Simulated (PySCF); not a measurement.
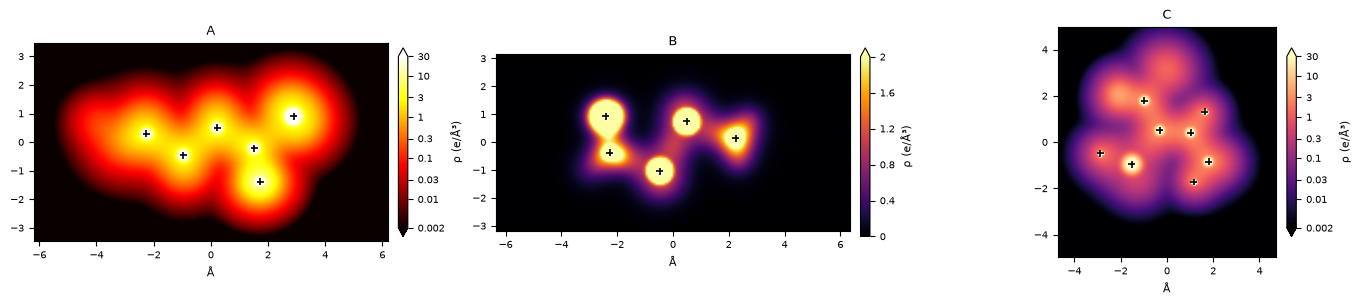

The total electron density of 3 systems, each on a plane through atoms (crosses mark nuclei in the plane).

Computed with PySCF 2.14.0, PBE0/pcSseg-1, SCF density, gas phase, non-relativistic.

System 1: C$_{2}$H$_{5}$F$_{3}$P$_{2}$Si (SMILES FC(F)(F)/P=P/C[SiH3]), the plane of atoms P5, P6 and C7. Geometry: PBE0-D3(BJ)/def2-SVP.

```xyz
13

F     3.8480   -1.1307    0.6961
C     3.0136   -0.2230    0.1803
F     3.4662    0.0942   -1.0361
F     3.1010    0.8718    0.9363
P     1.2762   -0.9919    0.0262
P     0.2155    0.4776    0.9372
C    -1.4969   -0.1931    0.7293
Si   -2.2920    0.4272   -0.8814
H    -2.1005    0.1780    1.5745
H    -1.5380   -1.2947    0.7359
H    -2.1234    1.9072   -0.9897
H    -3.7483    0.0924   -0.8819
H    -1.6160   -0.2323   -2.0367
```

System 2: C$_{4}$H$_{7}$ClOSi, the plane of atoms C2, C3 and C5. Geometry: GFN2-xTB.

```
atom    x (Å)    y (Å)    z (Å)
   C  -1.0222  -1.6818   0.1511
   C   0.3118  -1.0457   0.0526
   C   0.5452   0.2694  -0.0322
  Si  -0.7933   1.6243  -0.0816
   C   1.8845   0.7909  -0.1922
   O   2.1993   1.8344  -0.6712
  Cl   3.1856  -0.2603   0.4512
   H  -1.8206  -0.9486   0.2112
   H  -1.1872  -2.3199  -0.7174
   H  -1.0534  -2.3251   1.0305
   H   1.1463  -1.7386   0.0232
   H  -0.1752   2.9403  -0.0486
   H  -1.6399   1.4342   1.1019
   H  -1.5815   1.4260  -1.3008
```

System 3: C$_{5}$H$_{7}$ClO (SMILES C=CCCC(=O)Cl), the plane of atoms O6, C5 and Cl7. Geometry: GFN2-xTB.

```yaml
atoms:
  - { symbol: C, position_ang: [2.4953, 0.2165, 0.1847] }
  - { symbol: C, position_ang: [1.4147, -0.4657, -0.1423] }
  - { symbol: C, position_ang: [0.1208, 0.1500, -0.5726] }
  - { symbol: C, position_ang: [-1.0146, -0.2634, 0.3703] }
  - { symbol: C, position_ang: [-2.3233, 0.3003, -0.0655] }
  - { symbol: O, position_ang: [-2.5668, 0.9752, -1.0054] }
  - { symbol: Cl, position_ang: [-3.6338, -0.1682, 1.0447] }
  - { symbol: H, position_ang: [3.4068, -0.2699, 0.4867] }
  - { symbol: H, position_ang: [2.5167, 1.2934, 0.1550] }
  - { symbol: H, position_ang: [1.4199, -1.5475, -0.1055] }
  - { symbol: H, position_ang: [-0.1252, -0.1833, -1.5842] }
  - { symbol: H, position_ang: [0.2052, 1.2372, -0.5885] }
  - { symbol: H, position_ang: [-0.8098, 0.0767, 1.3883] }
  - { symbol: H, position_ang: [-1.1064, -1.3518, 0.4119] }
```

Q: Which map belongs to which system?

A: Panel A is system 3, C$_{5}$H$_{7}$ClO: the plane holds C, O and Cl. C–O (1.18 Å): ρ is about 3.5 e/Å³ halfway. Panel B is system 1, C$_{2}$H$_{5}$F$_{3}$P$_{2}$Si: the plane holds C, F and P. C–F (1.33 Å): the density is about 2.4 e/Å³ at the midpoint. Panel C is system 2, C$_{4}$H$_{7}$ClOSi: the plane holds C, Si and H. C–C (1.34 Å): the density is about 2.3 e/Å³ at the midpoint.

Timing: 3 timed runs behind this (PBE0/pcSseg-1 NMR shielding; inputs of 13 to 14 atoms) needed 19 to 44 s of wall time each, on one thread of various AMD EPYC and Intel Xeon processors. The hosts were shared with other jobs.
